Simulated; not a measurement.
# NaTiPt3: what a guessed cell relaxes into, part 3 of 3

Where does this trial cell of NaTiPt3 go when cell and atoms are let free?

DFT PBE, scalar-relativistic, plane waves, PAW.

## Step 4: Spin check on a coarse mesh

File input.yaml:

```yaml
crystal:
  lattice:
    - [5.2683525323, 0.0, 0.0]
    - [-2.6341762661, 4.562527129, 0.0]
    - [0.0, 0.0, 4.7622684164]
  atoms:
    - { symbol: Na, position: [0.0, 0.0, 0.5] }
    - { symbol: Ti, position: [0.0, 0.0, 0.0], spin: 1.0 }
    - { symbol: Pt, position: [0.5, 0.0, 0.5] }
    - { symbol: Pt, position: [0.0, 0.5, 0.5] }
    - { symbol: Pt, position: [0.5, 0.5, 0.5] }
basis:
  ecutwfc: 420
kpoints:
  mp_grid: { grid: [6, 6, 4] }
hamiltonian:
  xc: pbe
scf:
  occupations: { method: gaussian, width: 0.1 }
  lower_state_search: "off"
output:
  forces: true
  stress: true
  eigenvalues: true
  populations: true
magnetization:
  spin_polarized: true
```

Command:

```console
dft run input.yaml --threads 1 --pin off --max-ram 2560MiB --backend cpu --events-out ev --progress --plain --runs-dir out
```

The log of the run, cut to the lines that bear on the results:

```text
[...]
SCF converged after 25 iterations
an eigenvalue changed by more than its tolerance at an iteration that met the thresholds in force, so the SCF went on 1 time: the last check found none over its tolerance
Magnetization: 2.0627 μB (38.5313 up, 36.4687 down)
Absolute magnetization: 2.5511 μB (∫|ρ↑−ρ↓|, with the PAW one-centre terms)
[...]
       -0.000000       0.435129      -0.000000
        0.000000      -0.000000       3.055715
  P = ⅓ Tr σ = 1.3087 GPa (13.087 kbar)
--- Band table (eV; the first three rows and the last of 42) ---
[...]
--- Löwdin populations: 5 sites ---
  site symbol       q [e]    m [muB]
     0     Na      8.6196     0.0342
     1     Ti     11.3029     2.2574
     2     Pt     18.2192    -0.0962
     3     Pt     18.2192    -0.0962
     4     Pt     18.2192    -0.0962
  spilling = 0.005598 (of n_electrons = 75.000000)
```

Wall time 29 s (1 thread of Arm Neoverse V2, shared host); peak memory 0.48 GiB.

Per atom:

| atom | moment in the atom's sphere (μB) | Löwdin electrons |
| --- | --- | --- |
| Na1 | 0.05 | 8.62 |
| Ti2 | 1.55 | 11.30 |
| Pt3 | -0.07 | 18.22 |
| Pt4 | -0.07 | 18.22 |
| Pt5 | -0.07 | 18.22 |

The Löwdin counts miss 0.42 of the 75 electrons, which the atomic orbitals do not span, so they are no charges.

The same cell is solved with trial moments on Ti. The largest site moment that stays is 1.55 μB and the cell's total 2.06 μB. The workflow keeps spin only above 0.25 μB on a site, so spin is kept from here on.

## Step 5: Relaxation on the finer mesh

The end of the coarse run is made exact in the group found at a tolerance of 0.06 Å and reduced to its primitive cell.

File input.yaml:

```yaml
crystal:
  lattice:
    - [5.2683525323, 0.0, 0.0]
    - [-2.6341762661, 4.562527129, 0.0]
    - [0.0, 0.0, 4.7622684164]
  atoms:
    - { symbol: Na, position: [0.0, 0.0, 0.5] }
    - { symbol: Ti, position: [0.0, 0.0, 0.0], spin: 1.71 }
    - { symbol: Pt, position: [0.5, 0.0, 0.5] }
    - { symbol: Pt, position: [0.0, 0.5, 0.5] }
    - { symbol: Pt, position: [0.5, 0.5, 0.5] }
basis:
  ecutwfc: 420
kpoints:
  mp_grid: { grid: [12, 12, 8] }
hamiltonian:
  xc: pbe
scf:
  occupations: { method: gaussian, width: 0.1 }
output:
  forces: true
  stress: true
  eigenvalues: true
  populations: true
magnetization:
  spin_polarized: true
relax:
  adjacent_minimum: "off"
  f_tol: 0.01
  max_steps: 80
  cell: { stress_tol: 0.05 }
```

Command:

```console
dft run input.yaml --threads 1 --pin off --max-ram 2560MiB --backend cpu --events-out ev --progress --plain --runs-dir out
```

The log of the run:

```text
Warning: RAYON_NUM_THREADS=1 ignored (pool sized by the plan → 1); use --threads N
[... 10 set-up lines as earlier in the session ...]
Crystal: 5 atoms, lattice volume = 114.471 Å³
Basis set: ecut = 420 eV, 2265 PW (Γ), exchange–correlation on 72×72×64 points (8 copies of the dense FFT grid, shifted against one another)
Bands: 47, of which v1, the nominal top of the filled ones, is band 38 counted from 1 (37 counted from 0)
Symmetry: 24 space group operations
Space group: P6/mmm (ITA 191), of the structure as read, at distance tolerance 4.9e-5 Å
Magnetic group: BNS 191.233 (UNI 1463), of the structure as read, at distance tolerance 4.9e-5 Å
k-points: 95 of 1152
[... 7 set-up lines as earlier in the session ...]
Initial density: superposition of atomic densities (chi_scale 0.1, normalization cell, long waves kept (reshape's long-wave potential 0.00 eV rms))
Starting moments: Σ|m| = 1.71 μB on 1 of 5 sites
[... 2 set-up lines as earlier in the session ...]
SCF iter   1: F=—  HF=-41553.897161 eV  |F-HF|=—  |Δ(HF+E_count)|=         —  Δρ=7.71e-2 (↑7.71e-2 ↓6.76e-2)  dr2=4.43e1  dr2_m=1.59e-1  M=2.052 μB ∫|m|=2.247 μB  β_m=0.30  ethr=3.10e-3  ⟨swp⟩=6.0  Hψ=30909  notcnv=0
Mixer restart at iter 1: flushing history
preconditioner: auto → Kerker (q_TF=auto, 2.543 Å⁻¹)  [metal: Δε(μ)=0.003 eV  Ē_g=4.400 eV  σ=0.100 eV  W_gap=0.02  n_scr=26 (ndim 8)  ℏωp=20.5 eV  f_vac=0.080  D(μ)=10.14/eV (n_scr^D=132)]
spin=Collinear: Kerker preconditioning applied to the charge; magnetization (m = ρ↑ − ρ↓) channel mixes plain (no charge-response kernel on spin).
SCF iter   2: F=—  HF=-41551.001636 eV  |F-HF|=—  |Δ(HF+E_count)|=    2.90e0  Δρ=3.11e-2 (↑3.11e-2 ↓2.51e-2)  dr2=5.85e0  dr2_m=6.66e-2  M=2.118 μB ∫|m|=2.314 μB  β_m=0.37  ethr=3.10e-3  ⟨swp⟩=2.9  Hψ=17102  notcnv=0  defer=318
SCF iter   3: F=—  HF=-41550.287742 eV  |F-HF|=—  |Δ(HF+E_count)|=   7.14e-1  Δρ=1.56e-2 (↑1.56e-2 ↓1.17e-2)  dr2=9.96e-1  dr2_m=2.69e-2  M=1.929 μB ∫|m|=2.315 μB  β_m=0.68  ethr=3.10e-3  ⟨swp⟩=2.1  Hψ=14405  notcnv=0  defer=335
SCF iter   4: F=—  HF=-41550.061056 eV  |F-HF|=—  |Δ(HF+E_count)|=   2.27e-1  Δρ=4.85e-3 (↑4.85e-3 ↓4.60e-3)  dr2=2.92e-1  dr2_m=5.42e-4  M=1.767 μB ∫|m|=2.358 μB  β_m=0.74  ethr=1.33e-3  ⟨swp⟩=2.1  Hψ=14520  notcnv=0  defer=343
SCF iter   5: F=—  HF=-41549.999579 eV  |F-HF|=—  |Δ(HF+E_count)|=         —  Δρ=4.55e-3 (↑4.55e-3 ↓2.56e-3)  dr2=4.48e-2  dr2_m=8.29e-3  M=1.810 μB ∫|m|=2.503 μB  β_m=0.74  ethr=3.90e-4  ⟨swp⟩=2.0  Hψ=11561  notcnv=0  defer=348
Mixer restart at iter 5: flushing history
SCF iter   6: F=—  HF=-41550.004360 eV  |F-HF|=—  |Δ(HF+E_count)|=   4.78e-3  Δρ=2.66e-3 (↑2.66e-3 ↓1.30e-3)  dr2=2.26e-2  dr2_m=2.27e-3  M=1.826 μB ∫|m|=2.555 μB  β_m=0.87  ethr=5.98e-5  ⟨swp⟩=2.0  Hψ=15282  notcnv=0  defer=348
SCF iter   7: F=—  HF=-41550.004180 eV  |F-HF|=—  |Δ(HF+E_count)|=   1.81e-4  Δρ=1.14e-3 (↑1.14e-3 ↓7.58e-4)  dr2=5.31e-3  dr2_m=3.81e-4  M=1.824 μB ∫|m|=2.588 μB  β_m=0.94  ethr=3.02e-5  ⟨swp⟩=2.0  Hψ=16265  notcnv=0  defer=350
SCF iter   8: F=—  HF=-41550.005138 eV  |F-HF|=—  |Δ(HF+E_count)|=   9.58e-4  Δρ=5.10e-4 (↑5.10e-4 ↓3.65e-4)  dr2=1.62e-3  dr2_m=3.40e-5  M=1.822 μB ∫|m|=2.590 μB  β_m=0.97  ethr=7.08e-6  ⟨swp⟩=2.0  Hψ=12332  notcnv=0  defer=350
SCF iter   9: F=—  HF=-41550.005327 eV  |F-HF|=—  |Δ(HF+E_count)|=   1.90e-4  Δρ=5.07e-4 (↑5.07e-4 ↓1.89e-4)  dr2=1.12e-3  dr2_m=4.27e-5  M=1.819 μB ∫|m|=2.582 μB  β_m=0.98  ethr=2.15e-6  ⟨swp⟩=2.0  Hψ=12793  notcnv=0  defer=350
SCF iter  10: F=—  HF=-41550.005364 eV  |F-HF|=—  |Δ(HF+E_count)|=   3.64e-5  Δρ=4.52e-4 (↑4.52e-4 ↓9.37e-5)  dr2=4.80e-4  dr2_m=5.09e-5  M=1.827 μB ∫|m|=2.595 μB  β_m=0.92  ethr=1.49e-6  ⟨swp⟩=2.0  Hψ=11637  notcnv=0  defer=350
SCF iter  11: F=—  HF=-41550.005393 eV  |F-HF|=—  |Δ(HF+E_count)|=   2.93e-5  Δρ=1.52e-4 (↑1.52e-4 ↓5.84e-5)  dr2=9.64e-5  dr2_m=4.47e-6  M=1.826 μB ∫|m|=2.592 μB  β_m=0.96  ethr=6.40e-7  ⟨swp⟩=1.5  Hψ=9436  notcnv=0  defer=347
SCF iter  12: F=—  HF=-41550.005293 eV  |F-HF|=—  |Δ(HF+E_count)|=   9.96e-5  Δρ=3.39e-5 (↑3.39e-5 ↓1.79e-5)  dr2=2.76e-6  dr2_m=3.50e-7  M=1.824 μB ∫|m|=2.586 μB  β_m=0.98  ethr=1.28e-7  ⟨swp⟩=2.0  Hψ=12466  notcnv=0  defer=347
SCF iter  13: F=—  HF=-41550.005296 eV  |F-HF|=—  |Δ(HF+E_count)|=   2.46e-6  Δρ=8.16e-6 (↑8.16e-6 ↓5.76e-6)  dr2=3.55e-7  dr2_m=7.37e-9  M=1.825 μB ∫|m|=2.586 μB  β_m=0.99  ethr=3.68e-9  ⟨swp⟩=2.0  Hψ=12989  notcnv=0  defer=347
SCF iter  14: F=-41550.005296 eV  HF=-41550.005296 eV  |F-HF|=1.47e-8  |Δ(HF+E_count)|=   1.63e-7  Δρ=3.72e-6 (↑3.72e-6 ↓2.33e-6)  dr2=2.74e-8  dr2_m=2.47e-9  M=1.825 μB ∫|m|=2.586 μB  ethr=1.33e-10  ⟨swp⟩=8.6  Hψ=36510  notcnv=0
SCF 1 converged in 14 iterations: F = -41550.005296 eV  dr2 = 2.74e-8
relax step   1: F+E_penalty+E_count = -41550.00529608 eV  Δ(F+E_penalty+E_count) = +0.000e0 eV  max|allowed force component| = 6.453e-29 eV/Å  Δτ_max = 0.0000 Å  P = +1.326 GPa  Ω = 114.471 Å³  (14 SCF iters, dr2 threshold 1.00e-7 eV, accepted)
[... 19 lines left out ...]
relax step   2: F+E_penalty+E_count = -41550.02674428 eV  Δ(F+E_penalty+E_count) = -2.145e-2 eV  max|allowed force component| = 1.263e-28 eV/Å  Δτ_max = 0.0000 Å  P = +0.323 GPa  Ω = 116.804 Å³  energy of the carried Pulay correction = -4.971e-4 eV  (10 SCF iters, dr2 threshold 5.00e-7 eV, accepted)
[... 16 lines left out ...]
relax step   3: F+E_penalty+E_count = -41550.03761141 eV  Δ(F+E_penalty+E_count) = -1.087e-2 eV  max|allowed force component| = 9.756e-29 eV/Å  Δτ_max = 0.0000 Å  P = +0.253 GPa  Ω = 118.808 Å³  energy of the carried Pulay correction = -8.259e-4 eV  (10 SCF iters, dr2 threshold 5.00e-7 eV, accepted)
[... 14 lines left out ...]
relax step   4: F+E_penalty+E_count = -41550.03782562 eV  Δ(F+E_penalty+E_count) = -2.142e-4 eV  max|allowed force component| = 5.259e-29 eV/Å  Δτ_max = 0.0000 Å  P = -0.027 GPa  Ω = 119.196 Å³  energy of the carried Pulay correction = -9.219e-4 eV  (9 SCF iters, dr2 threshold 3.33e-7 eV, accepted)
[... 19 lines left out ...]
relax step   5: F+E_penalty+E_count = -41550.03872252 eV  Δ(F+E_penalty+E_count) = -8.969e-4 eV  max|allowed force component| = 5.617e-29 eV/Å  Δτ_max = 0.0000 Å  P = -0.030 GPa  Ω = 119.196 Å³  stress off target by 4.58e-2 GPa  SCF on the basis re-selected at this cell (its energy is not comparable with the rows above)  (13 SCF iters)
basis re-selected at this cell: Δ(F+E_penalty+E_count) = -8.969e-4 eV, ΔP = -0.003 GPa vs the last step (what re-selecting the basis moved, of the pressure what is left beyond the Pulay correction that the steps carried, after the strain that the cell walked since its last selection, with what the two solves' SCF thresholds leave and, on support functions, any second-order correction that the steps lacked; it is no measure of the basis error at this ecutwfc). The dense FFT grid was sized anew with the basis: this SCF ran on 36×36×36 points, the steps before it on 36×36×32, so part of this shift can come from that change (see relax.cell in the input reference). This SCF's stress stands 4.58e-2 GPa from its target on what of the cell is left free (relax.cell.stress_tol is 5.00e-2 GPa) and its largest allowed force component is 5.62e-29 eV/Å (relax.f_tol is 1.00e-2 eV/Å): within both
SCF converged after 13 iterations
Magnetization: 1.8625 μB (38.4313 up, 36.5687 down)
Absolute magnetization: 2.6559 μB (∫|ρ↑−ρ↓|, with the PAW one-centre terms)
Spin contamination: 0.2576 ħ² per cell (⟨S²⟩ above its minimum at these occupations)
Per-site moments (μB) at R_I (Å): [(0.04467880494736509, 1.0169839132883494), (1.5958919511373015, 1.0169839132883494), (-0.11615743928326391, 1.0896833407518227), (-0.11615743928326396, 1.0896833407518227), (-0.11615743928326393, 1.0896833407518227)]
Free energy (F): -41550.038723 eV
Harris-Foulkes:  -41550.038723 eV  (|F-HF|=3.64e-11)
Internal energy: -41549.993160 eV  (E = F + TS)
E sigma→0 (E₀):  -41550.015941 eV
Entropy (-TS):   -0.045563 eV (-9.113 meV/atom)
Fermi energy:    9.886321 eV
--- Per-component energies (eV) ---
  E_band       = -1415.587280
  E_kinetic    = 2303.934958
  E_local      = -10892.581877  (includes V_loc(G=0)·N_el)
  E_nonlocal   = 732.679378
  E_hartree    = 4298.581764
  E_xc         = -916.923194
  E_vxc        = -1073.519035  (∫ρ·V_xc dr)
  E_paw        = -29676.969789  (= ΣΔE_a)
  E_vpaw       = -1083.264786  (= ΣTr[D̂ρ^β])
  E_aug_tail   = 0.000686  (compensation charges beyond the density's cutoff)
  E_ewald      = -7398.715086
  E_smearing   = -0.045563  (= −TS)
  E_closure    = 0.000000  (closes the sum)
  Σ components = -41550.038723   (vs F -41550.038723, Δ=0.00e0)
--- Forces (eV/Å), atoms counted from 1 ---
  atom   1  Na     0.00000000     0.00000000     0.00000000
  atom   2  Ti    -0.00000000    -0.00000000     0.00000000
  atom   3  Pt     0.00000000     0.00000000     0.00000000
  atom   4  Pt    -0.00000000    -0.00000000     0.00000000
  atom   5  Pt    -0.00000000     0.00000000     0.00000000
  max |Σ_I F_I| component: 9.47e-29 eV/Å
--- Stress (GPa, compression-positive) ---
       -0.045796      -0.000000      -0.000000
       -0.000000      -0.045796      -0.000000
       -0.000000      -0.000000       0.002743
  P = ⅓ Tr σ = -0.0296 GPa (-0.296 kbar)
--- Band table (eV; the first three rows and the last of 190) ---
  k-point 0 ↑: bands = ["-87.5960", "-87.5620", "-87.5620", "-48.2883", "-42.3263", "-42.0422", "-42.0422", "-41.7411", "-41.7411", "-41.7377", "-41.6283", "-41.5545", "-41.4942", "-41.4942", "-24.6147", "-24.6147", "-24.5318", "-13.7553", "-13.5206", "-13.5206", "2.9280", "4.8200", "5.1544", "5.1544", "6.1705", "6.8904", "6.8919", "6.8919", "8.5646", "8.5646", "8.9826", "8.9826", "9.4249", "9.4443", "9.8218", "9.8218", "10.3205", "10.3205", "10.4539", "10.4539", "11.3846", "11.6791", "11.9418", "11.9418", "12.3528", "13.1088", "16.1671"]
[... 3 lines left out ...]
--- Relaxed structure (4 steps of the walk, 4 accepted, 1 SCFs on fresh bases) ---
  F+E_penalty+E_count = -41550.03872252 eV   max|allowed force component| = 5.617e-29 eV/Å   (the final SCF, on the basis selected at the relaxed cell)
  cell:  # Å, volume = 119.1965 Å³
    - [5.283313167281565, -2.894950076394079e-11, 1.1005752955009959e-32]
    - [-2.6416565836157115, 4.575483419029134, -3.451845490161187e-33]
    - [1.1963419065564257e-32, 2.1408223591009718e-33, 4.93083109473139]
  atoms:
    - { symbol: Na, position: [-4.106148255849517e-37, 3.025187038758253e-35, 0.5] }
    - { symbol: Ti, position: [-9.945228884624554e-38, -7.879556938161779e-35, 5.219473404554097e-35] }
    - { symbol: Pt, position: [0.5000000000000001, 4.038965495282212e-28, 0.5] }
    - { symbol: Pt, position: [2.7755575615628914e-17, 0.5000000000000001, 0.5] }
    - { symbol: Pt, position: [0.5000000000000001, 0.5000000000000001, 0.5] }
--- Löwdin populations: 5 sites ---
  site symbol       q [e]    m [muB]
     0     Na      8.6267     0.0287
     1     Ti     11.2737     2.2401
     2     Pt     18.2230    -0.1491
     3     Pt     18.2230    -0.1491
     4     Pt     18.2230    -0.1491
  spilling = 0.005741 (of n_electrons = 75.000000)
```

It took 5.5 min on 1 thread of Arm Neoverse V2, shared host; peak memory 0.93 GiB.

Relaxation path:

| step | energy from step 1 (eV/cell) | largest force component (eV/Å) | pressure (GPa) | volume (Å³) |
| --- | --- | --- | --- | --- |
| 1 | 0.0000 | 0.0000 | 1.33 | 114.47 |
| 2 | -0.0214 | 0.0000 | 0.32 | 116.80 |
| 3 | -0.0323 | 0.0000 | 0.25 | 118.81 |
| 4 | -0.0325 | 0.0000 | -0.03 | 119.20 |
| 5 | -0.0334 | 0.0000 | -0.03 | 119.20 |

Step 1 is the start. Step 5 repeats the geometry before it on a plane-wave basis chosen anew for that cell, so its energy need not be comparable with the rows above.

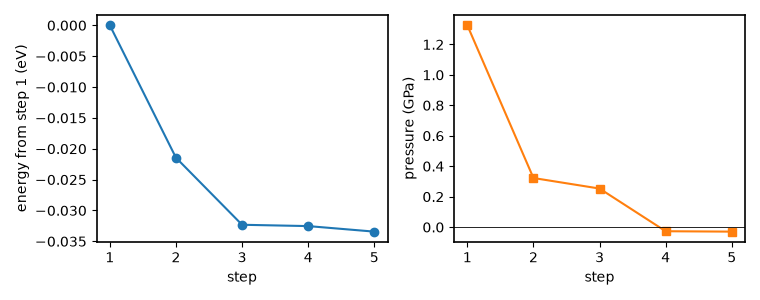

Energy and pressure along the relaxation.

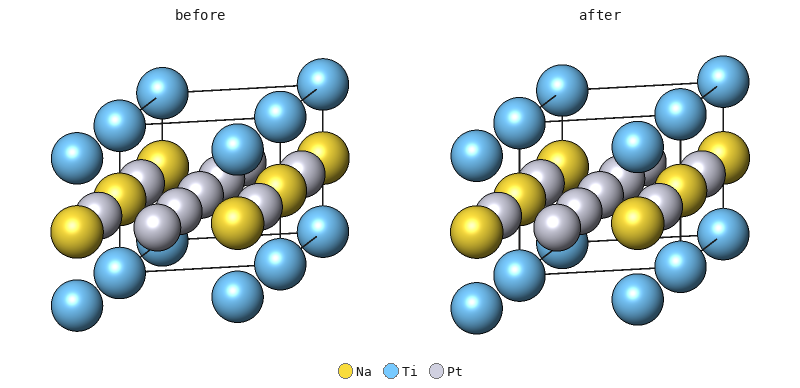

The structure before (left) and after (right) the relaxation, drawn at the same scale.

|  | before | after | change |
| --- | --- | --- | --- |
| a (Å) | 5.268 | 5.283 | +0.3 % |
| b (Å) | 5.268 | 5.283 | +0.3 % |
| c (Å) | 4.762 | 4.931 | +3.5 % |
| volume (Å³/atom) | 22.89 | 23.84 | +4.1 % |
| shortest distance (Å) | 2.381 | 2.465 | +3.5 % |
| space group (0.01 Å) | P6/mmm | P6/mmm | same |

Forces and stress were held to the start's 24 operations: a distortion of lower symmetry was not tested.

By site:

| atom | moment in the atom's sphere (μB) | Löwdin electrons |
| --- | --- | --- |
| Na1 | 0.04 | 8.63 |
| Ti2 | 1.60 | 11.27 |
| Pt3 | -0.12 | 18.22 |
| Pt4 | -0.12 | 18.22 |
| Pt5 | -0.12 | 18.22 |

The Löwdin counts miss 0.43 of the 75 electrons, which the atomic orbitals do not span, so they are no charges.

## Step 6: Results

The summary covers parts 1 to 3. Changes of volume or cell count from the first structure of part 1.

| quantity | value |
| --- | --- |
| symmetry at the end (tolerance 0.05 Å) | space group P6/mmm (No. 191) |
| conventional cell | a = 5.283 Å, b = 5.283 Å, c = 4.931 Å, α = 90.00°, β = 90.00°, γ = 120.00° |
| volume | 23.84 Å³/atom |
| energy over the elements | +1.02 eV/atom |
| gap on the mesh | none (metal) |
| total moment | 1.86 μB/cell |

The symmetry goes from space group P-62m (No. 189) to space group P6/mmm (No. 191), and the volume per atom grows by 28.7 % from the first guess. The formation energy is positive, so the separate elements lie lower. No finished test with a distortion of lower symmetry is shown, so the end may be a saddle point. The runs treat Pt without spin-orbit coupling. Other magnetic orders were not searched.
